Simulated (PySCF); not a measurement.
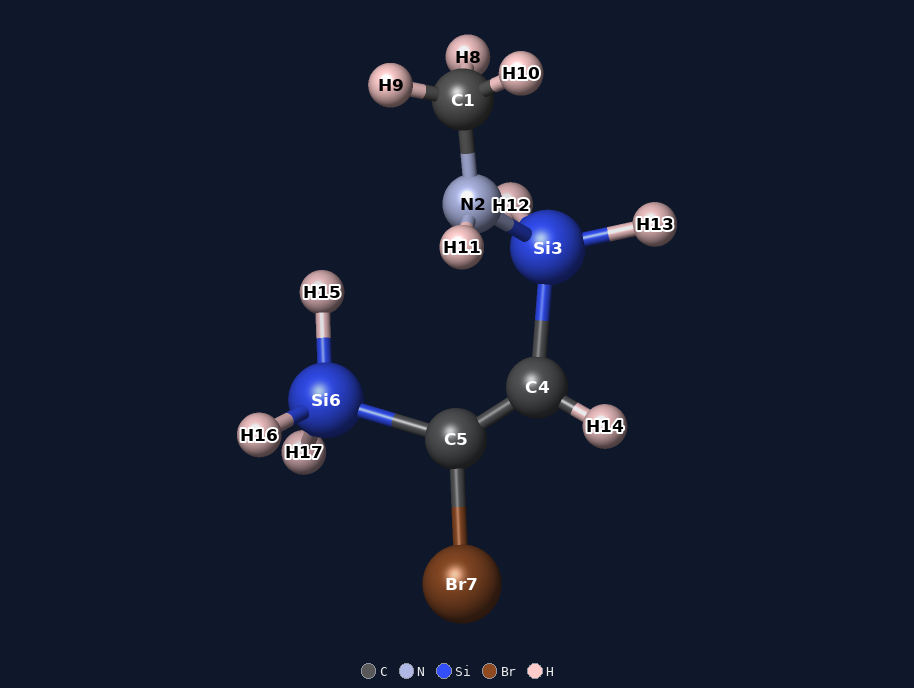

Numbered structure. Computed geometry: GFN2-xTB optimisation. No frequency run is at hand to confirm it as a minimum.

What are the angles C1–N2–H11, N2–C1–H9, N2–Si3–C4, N2–Si3–H12, C4–Si3–H12, C4–Si3–H13, C4–C5–Si6, C4–C5–Br7, C5–C4–H14, C5–Si6–H15, C5–Si6–H16, Si6–C5–Br7?

```tsv
angle	degrees
C1–N2–H11	111.6
N2–C1–H9	110.2
N2–Si3–C4	105.8
N2–Si3–H12	106.9
C4–Si3–H12	113.1
C4–Si3–H13	106.4
C4–C5–Si6	132.1
C4–C5–Br7	118.6
C5–C4–H14	119.2
C5–Si6–H15	109.8
C5–Si6–H16	106.5
Si6–C5–Br7	109.3
```

The TDDFT B3LYP/def2-SVPD run behind this (17 atoms in its input) took 97 s of wall time on one thread of Intel Xeon at 2.7 GHz, with a peak memory of 0.99 GiB. The host was shared with other jobs, which can slow a run.
